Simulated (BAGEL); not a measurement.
**B3PH6 (SMILES BP(B)B): RI-MP2/def2-SVP (density fitting with qzvpp-jkfit)**

What is the energy change on altering one bond length of B3PH6 at RI-MP2/def2-SVP (density fitting with qzvpp-jkfit)? 

The results are computed with BAGEL 1.2.2.

1 further run of the same task is left out (set aside as unsound or not needed). Runs told in other sessions of the task aren't counted.

## (1) The system as given

B3PH6 has 10 atoms, charge 0, and is taken as a singlet. SMILES: `BP(B)B`. The shape is that of a GFN2-xTB optimisation.

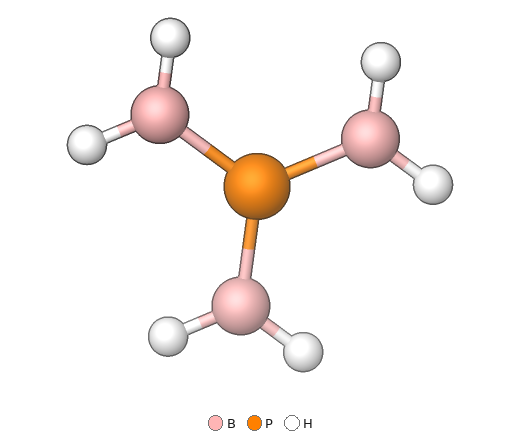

Viewed from a chosen angle; boron pink, phosphorus orange, hydrogen white.

## (2) The energy at RI-MP2/def2-SVP (density fitting with qzvpp-jkfit)

calc.json reads:

```json
{ "bagel" : [

{
  "title" : "molecule",
  "basis" : "svp",
  "df_basis" : "qzvpp-jkfit",
  "angstrom" : true,
  "geometry" : [
    { "atom" : "B", "xyz" : [      -1.723200,      -0.026900,      -0.590170 ] },
    { "atom" : "P", "xyz" : [       0.000460,      -0.001380,      -0.000500 ] },
    { "atom" : "B", "xyz" : [       1.269060,       0.914680,      -0.933440 ] },
    { "atom" : "B", "xyz" : [       0.453890,      -0.887210,       1.524840 ] },
    { "atom" : "H", "xyz" : [      -2.014710,       0.540090,      -1.570820 ] },
    { "atom" : "H", "xyz" : [      -2.539700,      -0.615390,       0.005320 ] },
    { "atom" : "H", "xyz" : [       2.376550,       0.934060,      -0.556470 ] },
    { "atom" : "H", "xyz" : [       0.978570,       1.482320,      -1.913510 ] },
    { "atom" : "H", "xyz" : [      -0.360010,      -1.472900,       2.126880 ] },
    { "atom" : "H", "xyz" : [       1.559090,      -0.867360,       1.907880 ] }
  ]
},

{
  "title" : "hf"
},

{
  "title" : "mp2",
  "ncore" : 8
}

]}
```

Launch:

```
$ BAGEL_NUM_THREADS=1 BAGEL calc.json > calc.out
```

What it wrote:

```text
* using 1 threads per process

  ===============================================================
  ===============================================================

  *** Geometry ***

  { "atom" : "B", "xyz" : [     -3.256376,     -0.050834,     -1.115260 ] },
  { "atom" : "P", "xyz" : [      0.000869,     -0.002608,     -0.000945 ] },
  { "atom" : "B", "xyz" : [      2.398176,      1.728495,     -1.763946 ] },
  { "atom" : "B", "xyz" : [      0.857728,     -1.676584,      2.881530 ] },
  { "atom" : "H", "xyz" : [     -3.807250,      1.020622,     -2.968420 ] },
  { "atom" : "H", "xyz" : [     -4.799337,     -1.162919,      0.010053 ] },
  { "atom" : "H", "xyz" : [      4.491029,      1.765118,     -1.051576 ] },
  { "atom" : "H", "xyz" : [      1.849229,      2.801179,     -3.616010 ] },
  { "atom" : "H", "xyz" : [     -0.680320,     -2.783378,      4.019221 ] },
  { "atom" : "H", "xyz" : [      2.946253,     -1.639073,      3.605371 ] },

  Number of auxiliary basis functions:      461

  Since a DF basis is specified, we compute 2- and 3-index integrals:
    o Being stored without compression. Storage requirement is 0.030 GB

  Number of basis functions:       90
  Number of electrons      :       36

    * METHOD: MOLECULE                             0.53

  *** RHF ***

  === Nuclear Repulsion ===
   120.5265896281

      * DIIS with orbital gradients will be used.

  === RHF iteration (svp) ===
      0       -418.00724620          0.00911312           0.22
      1       -418.07798569          0.00257029           0.14
      2       -418.08420548          0.00070185           0.14
      3       -418.08466809          0.00012232           0.13
      4       -418.08468899          0.00003705           0.13
      5       -418.08469158          0.00000661           0.13
      6       -418.08469166          0.00000110           0.14
      7       -418.08469166          0.00000015           0.11
      8       -418.08469166          0.00000005           0.14
      9       -418.08469166          0.00000001           0.13
     10       -418.08469166          0.00000000           0.12
    * SCF iteration converged.

    * Permanent dipole moment:
           (    0.000870,    -0.001540,    -0.000149) a.u.

    * METHOD: HF                                   1.91

  *** RHF ***

  === Nuclear Repulsion ===
   120.5265896281

      * DIIS with orbital gradients will be used.

  === RHF iteration (svp) ===
      0       -418.08469166          0.00000000           0.11
    * SCF iteration converged.

    * Permanent dipole moment:
           (    0.000870,    -0.001540,    -0.000149) a.u.

  === DF-MP2 calculation ===

    * freezing 8 orbitals
    * 3-index integral transformation done
    * assembly done

      MP2 correlation energy:   -0.3680958846      0.08

      MP2 total energy:       -418.4527875417

    * METHOD: MP2                                  0.35

  ===============================================================
```

It took 3.3 s on 1 thread of AMD EPYC, shared host; peak memory 0.12 GiB.

## (3) The distorted shape

job.json reads:

```json
{ "bagel": [

{
  "title": "molecule",
  "basis": "svp",
  "df_basis": "qzvpp-jkfit",
  "angstrom": true,
  "geometry": [
    { "atom": "B", "xyz": [   -2.055481,   -0.032715,   -0.703272 ] },
    { "atom": "P", "xyz": [   -0.331821,   -0.007195,   -0.113602 ] },
    { "atom": "B", "xyz": [    0.936779,    0.908865,   -1.046542 ] },
    { "atom": "B", "xyz": [    0.121609,   -0.893025,    1.411738 ] },
    { "atom": "H", "xyz": [   -2.346991,    0.534275,   -1.683922 ] },
    { "atom": "H", "xyz": [   -2.871981,   -0.621205,   -0.107782 ] },
    { "atom": "H", "xyz": [    2.376550,    0.934060,   -0.556470 ] },
    { "atom": "H", "xyz": [    0.646289,    1.476505,   -2.026612 ] },
    { "atom": "H", "xyz": [   -0.692291,   -1.478715,    2.013778 ] },
    { "atom": "H", "xyz": [    1.226809,   -0.873175,    1.794778 ] }
  ]
},
{
  "title": "hf"
},
{
  "title": "mp2",
  "ncore": 8
}

]}
```

Launch:

```
$ BAGEL_NUM_THREADS=1 BAGEL job.json > job.out
```

What it wrote:

```text
* using 1 threads per process

  ===============================================================
  ===============================================================

  *** Geometry ***

  { "atom" : "B", "xyz" : [     -3.884296,     -0.061822,     -1.328991 ] },
  { "atom" : "P", "xyz" : [     -0.627051,     -0.013597,     -0.214677 ] },
  { "atom" : "B", "xyz" : [      1.770256,      1.717506,     -1.977678 ] },
  { "atom" : "B", "xyz" : [      0.229808,     -1.687573,      2.667798 ] },
  { "atom" : "H", "xyz" : [     -4.435170,      1.009633,     -3.182151 ] },
  { "atom" : "H", "xyz" : [     -5.427258,     -1.173907,     -0.203678 ] },
  { "atom" : "H", "xyz" : [      4.491029,      1.765118,     -1.051576 ] },
  { "atom" : "H", "xyz" : [      1.221309,      2.790190,     -3.829742 ] },
  { "atom" : "H", "xyz" : [     -1.308240,     -2.794366,      3.805489 ] },
  { "atom" : "H", "xyz" : [      2.318333,     -1.650062,      3.391639 ] },

  Number of auxiliary basis functions:      461

  Since a DF basis is specified, we compute 2- and 3-index integrals:
    o Being stored without compression. Storage requirement is 0.030 GB

  Number of basis functions:       90
  Number of electrons      :       36

    * METHOD: MOLECULE                             0.53

  *** RHF ***

  === Nuclear Repulsion ===
   119.5733718208

      * DIIS with orbital gradients will be used.

  === RHF iteration (svp) ===
      0       -417.97578654          0.00893228           0.14
      1       -418.04702569          0.00262012           0.15
      2       -418.05368579          0.00076832           0.14
      3       -418.05422017          0.00013545           0.13
      4       -418.05424450          0.00004616           0.13
      5       -418.05424808          0.00001176           0.13
      6       -418.05424826          0.00000333           0.14
      7       -418.05424828          0.00000106           0.14
      8       -418.05424828          0.00000040           0.23
      9       -418.05424828          0.00000009           0.14
     10       -418.05424828          0.00000002           0.13
     11       -418.05424828          0.00000001           0.12
    * SCF iteration converged.

    * Permanent dipole moment:
           (    0.246458,     0.043480,     0.021448) a.u.

    * METHOD: HF                                   2.09

  *** RHF ***

  === Nuclear Repulsion ===
   119.5733718208

      * DIIS with orbital gradients will be used.

  === RHF iteration (svp) ===
      0       -418.05424828          0.00000000           0.13
    * SCF iteration converged.

    * Permanent dipole moment:
           (    0.246458,     0.043480,     0.021448) a.u.

  === DF-MP2 calculation ===

    * freezing 8 orbitals
    * 3-index integral transformation done
    * assembly done

      MP2 correlation energy:   -0.3697241240      0.09

      MP2 total energy:       -418.4239724019

    * METHOD: MP2                                  0.38

  ===============================================================
```

Wall time 3.6 s (1 thread of AMD EPYC, shared host); peak memory 0.12 GiB.

## (4) Outcome

At RI-MP2/def2-SVP (density fitting with qzvpp-jkfit), 8 core orbitals frozen:

```
                                                         quantity          value
                                        first shape: total energy  -418.45279 Eh
         first shape: correlation energy (8 core orbitals frozen)     -368.1 mEh
                                    distorted shape: total energy  -418.42397 Eh
     distorted shape: correlation energy (8 core orbitals frozen)     -369.7 mEh
energy change with the B3–H7 bond stretched from 1.170 to 1.521 Å       0.784 eV
```

What this shows: With the B3–H7 bond stretched from 1.170 to 1.521 Å the energy rises by 0.78 eV (18.1 kcal/mol). The first shape isn't relaxed at this level, so the change isn't measured from a minimum.
